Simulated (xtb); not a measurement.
# GFN2-xTB run of C4H7BO (SMILES C#CB(C)OC)

What is the energy change on altering one bond length of C4H7BO at GFN2-xTB? 

Program for the calculation: xtb 6.7.1.

11 further runs of the same task are left out: 11 set aside as unsound or not needed.

## (1) Starting point

C4H7BO: 13 atoms, total charge 0, spin state singlet. As SMILES, `C#CB(C)OC`. The shape is that of a GFN2-xTB optimisation. This is one conformer, not always the lowest.

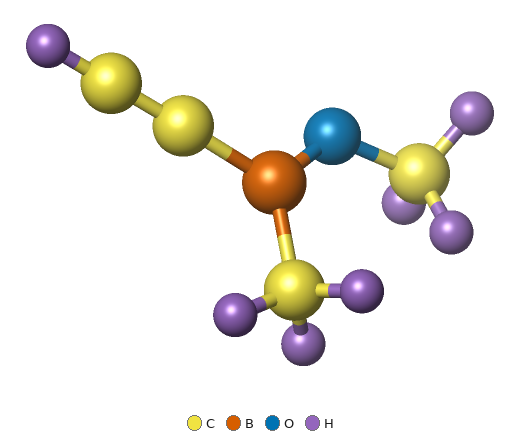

Viewed from a chosen angle; carbon yellow, boron orange, oxygen blue, hydrogen purple.

## (2) Energy and forces at GFN2-xTB

Input file start.xyz:

```xyz
13

C     -2.71911    -1.52811    -0.29403
C     -1.67838    -0.93328    -0.19277
B     -0.33590    -0.22219    -0.03706
C      0.96338    -1.07511     0.33934
O     -0.35055     1.10049    -0.22545
C      0.75601     1.95649    -0.13944
H     -3.63077    -2.04451    -0.38872
H      0.75808    -2.14033     0.37758
H      1.35192    -0.78370     1.31463
H      1.76518    -0.91880    -0.38156
H      0.42489     2.89265     0.31619
H      1.12985     2.16757    -1.14593
H      1.56540     1.52883     0.45723
```

Run with:

```bash
$ xtb start.xyz --grad --uhf 0 | tee xtb.out
```

Log:

```text
* xtb version 6.7.1
[...]
          :  # basis functions                  31          :
[...]
          :  # electrons                        32          :
[...]
          :  Hamiltonian                  GFN2-xTB          :
[...]
          :  net charge                          0          :
          :  unpaired electrons                  0          :
[...]
   *** convergence criteria satisfied after 12 iterations ***
[...]
         ::                     SUMMARY                     ::
         :::::::::::::::::::::::::::::::::::::::::::::::::::::
         :: total energy             -17.388274488804 Eh    ::
         :: gradient norm              0.000979888742 Eh/a0 ::
         :: HOMO-LUMO gap              4.743239985013 eV    ::
         ::.................................................::
         :: SCC energy               -17.672591264003 Eh    ::
         :: -> isotropic ES            0.040523862257 Eh    ::
         :: -> anisotropic ES          0.005002765251 Eh    ::
         :: -> anisotropic XC          0.011261408618 Eh    ::
         :: -> dispersion             -0.006408790632 Eh    ::
         :: repulsion energy           0.284316775199 Eh    ::
         :: add. restraining           0.000000000000 Eh    ::
         :: total charge              -0.000000000000 e     ::
         :::::::::::::::::::::::::::::::::::::::::::::::::::::
[...]
        16        2.0000           -0.3933979             -10.7049 (HOMO)
        17                         -0.2190870              -5.9617 (LUMO)
[...]
     #   Z          covCN         q      C6AA      α(0)
     1   6 C        1.909    -0.086    33.470     9.343
     2   6 C        1.885    -0.100    33.875     9.400
     3   5 B        2.602     0.335    17.026     7.002
     4   6 C        3.671    -0.190    24.504     7.096
     5   8 O        1.639    -0.292    18.875     5.865
     6   6 C        3.637     0.031    20.424     6.501
     7   1 H        0.928     0.070     2.086     2.259
     8   1 H        0.925     0.029     2.599     2.521
     9   1 H        0.925     0.031     2.568     2.506
    10   1 H        0.925     0.031     2.572     2.508
    11   1 H        0.924     0.051     2.308     2.376
    12   1 H        0.924     0.047     2.360     2.402
    13   1 H        0.924     0.042     2.423     2.434
[...]
molecular dipole:
                 x           y           z       tot (Debye)
 q only:        0.448       0.280       0.045
   full:        0.610       0.315       0.073       1.756
molecular quadrupole (traceless):
[...]
          | TOTAL ENERGY              -17.388274488804 Eh   |
          | GRADIENT NORM               0.000979888742 Eh/α |
          | HOMO-LUMO GAP               4.743239985013 eV   |
           -------------------------------------------------
[...]
```

Standard error:

```text
normal termination of xtb
```

Run time: 0.044 s. Hardware: 1 thread of Intel Xeon Platinum 8375C at 2.90GHz (Ice Lake), shared host.

## (3) The distorted shape at the same level

Input file mol.coord:

```
$coord
     -5.592995954889     -2.976337543547     -0.146884632215  c
     -3.626301285207     -1.852271752836      0.044469035165  c
     -1.089381757420     -0.508506402876      0.338718290030  b
      1.365901601784     -2.120291609091      1.050011203339  c
     -1.117066245146      1.990996547644     -0.017287214588  o
      0.974029095320      3.608602110324      0.145248129391  c
     -7.315783673665     -3.952192114304     -0.325822798956  h
      0.977940828398     -4.133265671565      1.122274330345  h
      2.100135790246     -1.569606519114      2.893042195426  h
      3.335706760667     -1.736280363306     -0.721043900112  h
      0.348302980934      5.377688119154      1.006264043554  h
      1.680484309750      4.007485500710     -1.756742317784  h
      2.503554523331      2.800441835867      1.272791016171  h
$end
```

Run with:

```bash
$ xtb --gfn2 --json --uhf 0 --grad -- mol.coord > mol.out 2> xtb.err
```

Log:

```text
* xtb version 6.7.1
[...]
          :  # basis functions                  31          :
[...]
          :  # electrons                        32          :
[...]
          :  Hamiltonian                  GFN2-xTB          :
[...]
          :  net charge                          0          :
          :  unpaired electrons                  0          :
[...]
   *** convergence criteria satisfied after 12 iterations ***
[...]
         ::                     SUMMARY                     ::
         :::::::::::::::::::::::::::::::::::::::::::::::::::::
         :: total energy             -17.354774117779 Eh    ::
         :: gradient norm              0.098292419587 Eh/a0 ::
         :: HOMO-LUMO gap              4.655318983089 eV    ::
         ::.................................................::
         :: SCC energy               -17.623194472137 Eh    ::
         :: -> isotropic ES            0.039271918020 Eh    ::
         :: -> anisotropic ES          0.005773257564 Eh    ::
         :: -> anisotropic XC          0.012821949628 Eh    ::
         :: -> dispersion             -0.006834793093 Eh    ::
         :: repulsion energy           0.268420354359 Eh    ::
         :: add. restraining           0.000000000000 Eh    ::
         :: total charge              -0.000000000000 e     ::
         :::::::::::::::::::::::::::::::::::::::::::::::::::::
[...]
        16        2.0000           -0.3956672             -10.7667 (HOMO)
        17                         -0.2245874              -6.1113 (LUMO)
[...]
     #   Z          covCN         q      C6AA      α(0)
     1   6 c        1.909    -0.085    33.433     9.338
     2   6 c        1.885    -0.098    33.816     9.392
     3   5 b        2.602     0.333    17.054     7.007
     4   6 c        3.239    -0.150    30.813     9.001
     5   8 o        1.639    -0.288    18.811     5.854
     6   6 c        3.637     0.030    20.441     6.504
     7   1 h        0.928     0.072     2.066     2.247
     8   1 h        0.925     0.035     2.517     2.481
     9   1 h        0.925     0.036     2.504     2.474
    10   1 h        0.493    -0.030     5.656     4.077
    11   1 h        0.924     0.052     2.295     2.369
    12   1 h        0.924     0.049     2.335     2.390
    13   1 h        0.924     0.043     2.404     2.425
[...]
molecular dipole:
                 x           y           z       tot (Debye)
 q only:        0.306       0.279       0.136
   full:        0.475       0.299       0.178       1.497
molecular quadrupole (traceless):
[...]
          | TOTAL ENERGY              -17.354774117779 Eh   |
          | GRADIENT NORM               0.098292419587 Eh/α |
          | HOMO-LUMO GAP               4.655318983089 eV   |
           -------------------------------------------------
[...]
```

Standard error:

```text
normal termination of xtb
```

Run time: 0.048 s. Hardware: 1 thread of Intel Xeon Platinum 8375C at 2.90GHz (Ice Lake), shared host.

## (4) Outcome

Level: GFN2-xTB.

| quantity | value |
| --- | --- |
| first shape: total energy | -17.38827 Eh |
| first shape: dipole moment | 1.76 D |
| first shape: HOMO energy | -10.70 eV |
| first shape: LUMO energy | -5.96 eV |
| first shape: HOMO–LUMO gap | 4.74 eV |
| first shape: dispersion energy | -16.83 kJ/mol |
| first shape: largest force on an atom | 0.023 eV/Å |
| first shape: mean polarisability (D4 model) | 62.2 bohr³ |
| distorted shape: total energy | -17.35477 Eh |
| distorted shape: dipole moment | 1.50 D |
| distorted shape: HOMO energy | -10.77 eV |
| distorted shape: LUMO energy | -6.11 eV |
| distorted shape: HOMO–LUMO gap | 4.66 eV |
| distorted shape: dispersion energy | -17.94 kJ/mol |
| distorted shape: largest force on an atom | 4.032 eV/Å |
| distorted shape: mean polarisability (D4 model) | 65.6 bohr³ |
| energy change with the C4–H10 bond stretched from 1.090 to 1.416 Å | 0.912 eV |

In words: With the C4–H10 bond stretched from 1.090 to 1.416 Å the energy rises by 0.91 eV (21.0 kcal/mol). Mulliken charges (first shape) run from -0.29 on O5 to +0.34 on B3. Mulliken charges (distorted shape) run from -0.29 on O5 to +0.33 on B3.
